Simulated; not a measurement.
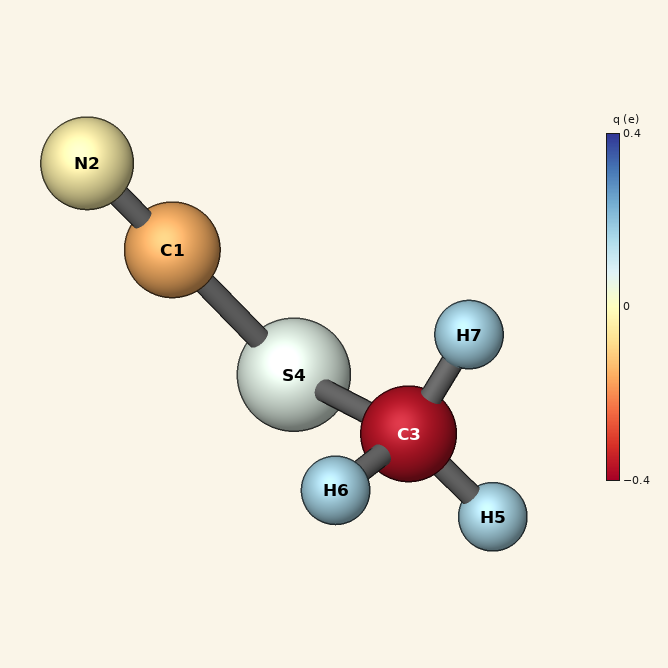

Atoms are coloured by their Mulliken charges. The geometry was computed by an optimisation with PBE0-D4/def2-TZVP. No frequency run is at hand to confirm it as a minimum. Properties computed with RKS PBE0-D4/def2-TZVP.

Give the Mulliken charges atom by atom.

```csv
atom,value (e)
C1,−0.15
N2,−0.03
C3,−0.36
S4,0.06
H5,0.16
H6,0.16
H7,0.16
```

Mulliken values depend strongly on the basis set and can even reverse the polarity of a bond.

Run time: the PBE0-D4/def2-TZVP run behind this (7 atoms in its input) needed 21 s on 2 threads of Arm Neoverse V1. The host was shared, and the program was a development build.
